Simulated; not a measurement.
Single-point calculation, with input and output: InCl (charge −1)

System: InCl, charge −1, multiplicity 2.
Method: MP2/def2-SVP, UHF, core potentials def2-SVP.

The geometry is that of the parent species in another charge or spin state. The geometry comes from this level: PBE0-D4/def2-TZVP.

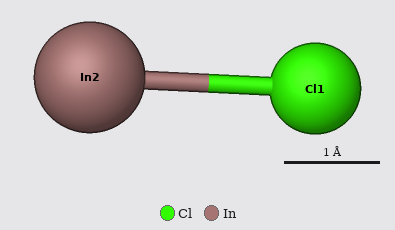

Figure 1. The structure as given in the input (ball-and-stick view, seen at a tilt; atoms are numbered from 1 in the order of the input). Sticks mark near contacts. Bond lengths as drawn: Cl–In 2.41 Å.

**Summary**

```json
{"quantity": "outcome", "value": "converged"}
{"quantity": "total energy", "value": "−648.830434 hartree"}
{"quantity": "SCF energy", "value": "−648.633797 hartree"}
{"quantity": "MP2 energy", "value": "−648.830434 hartree"}
{"quantity": "correlation energy", "value": "−0.196638 hartree"}
{"quantity": "basis functions", "value": "44"}
{"quantity": "⟨S²⟩", "value": "0.763"}
{"quantity": "SCF solution under orbital rotations", "value": "stable"}
{"quantity": "hardware", "value": "1 thread of Arm Neoverse V1, 24 GiB of memory available, shared host"}
{"quantity": "wall time", "value": "1.3 s"}
{"quantity": "peak memory", "value": "0.11 GiB"}
```

**The input**
```yaml
crystal:
  periodic: [false, false, false]
  atoms:
    - {symbol: Cl, position_ang: [0.000000, -0.000000, -0.013930]}
    - {symbol: In, position_ang: [-0.000000, 0.000000, 2.399590]}
basis:
  gaussian:
    orbitals: def2-SVP
total_charge: -1
magnetization:
  spin_polarized: true
  initial_magnetization: 1
correlation:
  method: mp2
accuracy: high
```

Launched with:
```bash
dft run run.yaml --threads 1 --pin off --max-ram 3480MiB --events-out events.jsonl --progress --plain --runs-dir runs
```

**Log**
```
Functional definition: HF
  name "HF"
  exchange = exact_x
  correlation = 0
911 factors; integrals over basis functions are off by at most 3.3e-9 eV
mean field evaluation 1: about -17649.6262 eV, gradient 8.3e0 eV
mean field evaluation 2: about -17649.6414 eV, gradient 8.3e0 eV
mean field evaluation 4: about -17650.2029 eV, gradient 9.2e-1 eV
mean field evaluation 8: about -17650.2248 eV, gradient 4.0e-3 eV
mean field evaluation 16: about -17650.2242 eV, gradient 2.3e-1 eV
mean field evaluation 32: about -17650.1866 eV, gradient 5.7e-1 eV
mean field -17650.22476877 eV, -648.6337965002 hartree, gradient 4.5e-8 eV, S^2 0.762644; 4 other end points of the search recorded, 0 dependent functions left out
9 core orbitals not correlated: weight in the atoms' cores, before any rotation towards them, 1.000 or more for the frozen orbitals, at most 0.000 for the correlated occupied ones
reference -17650.22476877 eV, -648.6337965002 hartree; 11, 10 occupied and 24, 25 virtual orbitals, 911 factors
second order -5.35078643 eV of doubles, -0.00000000 eV of singles
Total energy: -17655.57555520 eV, -648.8304342746 hartree
```
